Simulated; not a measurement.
**Frequency calculation, with input and output: C2F6O**

System: C2F6O, SMILES FC(F)(F)OC(F)(F)F.
Method: HF/3-21G, RHF.

The geometry was optimised with HF/3-21G. Figures and captions count atoms from 1; the log counts them from 0 in places.

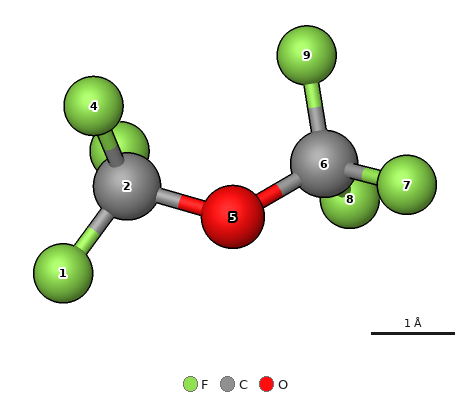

**Figure 1.** The input geometry (ball-and-stick view, seen at a tilt; atoms are numbered from 1 in the order of the input). Bond lengths as drawn: C–F 1.32 to 1.34 Å and C–O 1.37 Å.

**Summary**

```tsv
quantity	value
outcome	converged
total energy	−743.226304 hartree
basis functions	81
largest force	0.002 eV/Å
zero-point energy	0.037788 hartree
dipole moment	0.06 D
wavenumbers, lowest and highest	52 and 1568 cm⁻¹
hardware	1 thread of Arm Neoverse V1, 24 GiB of memory available, shared host
wall time	65 s
peak memory	0.17 GiB
```

**Input file**
```yaml
crystal:
  periodic: [false, false, false]
  atoms:
    - symbol: F
      position_ang: [2.077660, -0.305613, -1.049004]
    - symbol: C
      position_ang: [0.789842, -0.462277, -0.794307]
    - symbol: F
      position_ang: [0.067782, 0.189752, -1.711254]
    - symbol: F
      position_ang: [0.482716, -1.755431, -0.859827]
    - symbol: O
      position_ang: [0.542405, 0.039476, 0.456177]
    - symbol: C
      position_ang: [-0.686884, 0.469772, 0.880896]
    - symbol: F
      position_ang: [-0.707623, 0.405335, 2.201240]
    - symbol: F
      position_ang: [-0.912681, 1.724138, 0.498207]
    - symbol: F
      position_ang: [-1.653208, -0.305142, 0.377874]
basis:
  gaussian: {orbitals: 3-21G.json}
phonons: {temperatures: {t_min: 298.15, t_max: 298.15, t_step: 1}}
hamiltonian: {xc: hf}
```

Launch command:
```bash
dft run run.yaml --threads 1 --pin off --max-ram 3480MiB --events-out events.jsonl --progress --plain --runs-dir runs
```

**Output**
```
Functional definition: HF
  name "HF"
  exchange = exact_x
  correlation = 0
940 factors; integrals over basis functions are off by at most 1.1e-4 eV
mean field evaluation 1: about -20216.4167 eV, gradient 5.8e1 eV
mean field evaluation 2: about -20216.7969 eV, gradient 5.8e1 eV
mean field evaluation 4: about -20224.1552 eV, gradient 3.5e0 eV
mean field evaluation 8: about -20224.2180 eV, gradient 7.1e-2 eV
mean field -20224.21803805 eV, -743.2263044311 hartree, gradient 3.9e-5 eV, S^2 0.000000; 0 other end points of the search recorded, 0 dependent functions left out
the calculation of the forces begins
reference -20224.21803805 eV, -743.2263044311 hartree; 37, 37 occupied and 44, 44 virtual orbitals, 940 factors
these checks for a lower state are left out or cut short: stability, starts, cluster_reference, orbital_swaps, neighbouring_geometries, increment
940 factors; integrals over basis functions are off by at most 1.1e-4 eV
mean field evaluation 16: about -20224.2179 eV, gradient 2.3e-3 eV
mean field -20224.21787453 eV, -743.2262984218 hartree, gradient 3.3e-6 eV, S^2 0.000000; 0 other end points of the search recorded, 0 dependent functions left out
[... from here on the field's lines of each further geometry are left out, up to the last ...]
the calculation of the forces begins
reference -20224.21799236 eV, -743.2263027518 hartree; 37, 37 occupied and 44, 44 virtual orbitals, 940 factors
these checks for a lower state are left out or cut short: stability, starts, cluster_reference, orbital_swaps, neighbouring_geometries, increment
940 factors; integrals over basis functions are off by at most 1.1e-4 eV
mean field -20224.21799361 eV, -743.2263027977 hartree, gradient 3.3e-6 eV, S^2 0.000000; 0 other end points of the search recorded, 0 dependent functions left out
the calculation of the forces begins
reference -20224.21799361 eV, -743.2263027977 hartree; 37, 37 occupied and 44, 44 virtual orbitals, 940 factors
Total energy: -20224.21803805 eV, -743.2263044311 hartree
Atom 0 at     2.077660    -0.305613    -1.049004 Å, force    -0.000367     0.000255     0.000721 eV/Å
Atom 1 at     0.789842    -0.462277    -0.794307 Å, force     0.000289    -0.000434    -0.001395 eV/Å
Atom 2 at     0.067782     0.189752    -1.711254 Å, force    -0.000181     0.000040     0.000359 eV/Å
Atom 3 at     0.482716    -1.755431    -0.859827 Å, force     0.000105     0.000046     0.000502 eV/Å
Atom 4 at     0.542405     0.039476     0.456177 Å, force    -0.000019     0.000015     0.000015 eV/Å
Atom 5 at    -0.686884     0.469772     0.880896 Å, force    -0.001374     0.000379     0.000497 eV/Å
Atom 6 at    -0.707623     0.405335     2.201240 Å, force     0.000676    -0.000230    -0.000500 eV/Å
Atom 7 at    -0.912681     1.724138     0.498207 Å, force     0.000531    -0.000050     0.000036 eV/Å
Atom 8 at    -1.653208    -0.305142     0.377874 Å, force     0.000340    -0.000021    -0.000234 eV/Å
Dipole moment:    -0.009939    -0.000724    -0.008360 e Å
Vibrations: 52.12 55.35 161.23 366.83 371.44 380.15 488.10 548.35 593.42 610.17 702.69 714.85 786.72 901.90 1054.47 1378.01 1423.13 1450.90 1469.15 1510.43 1567.65 cm⁻¹, zero-point energy 1.028266 eV
```

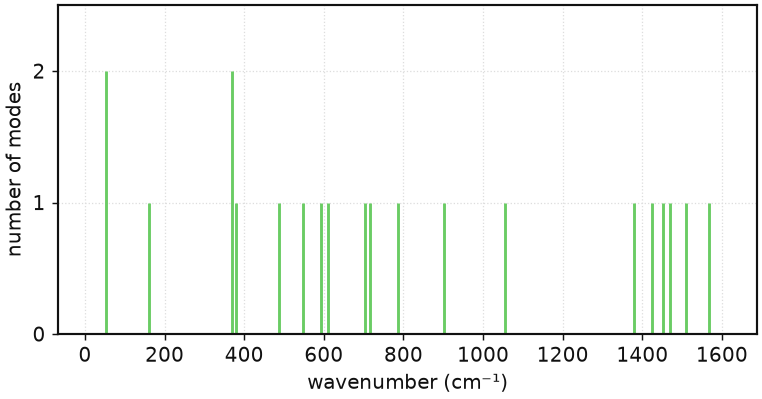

**Figure 2.** Harmonic vibrational wavenumbers from the force constants; neighbouring modes closer than 7 cm⁻¹ are counted in one stick. 21 modes from 52 to 1568 cm⁻¹, none imaginary.

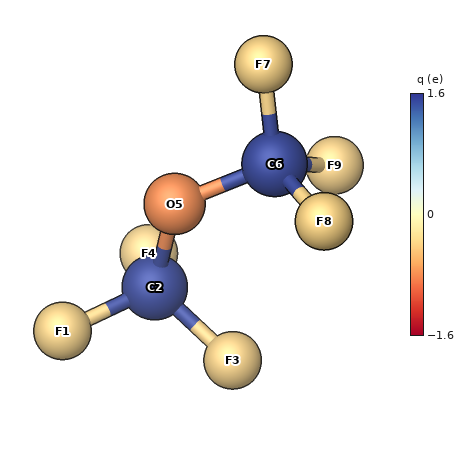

**Figure 3.** Mulliken charges, as the colour of each atom (ball-and-stick view, seen at a tilt; atoms are numbered from 1 in the order of the input). By element: F −0.38 to −0.37, C +1.51 and O −0.80 e.
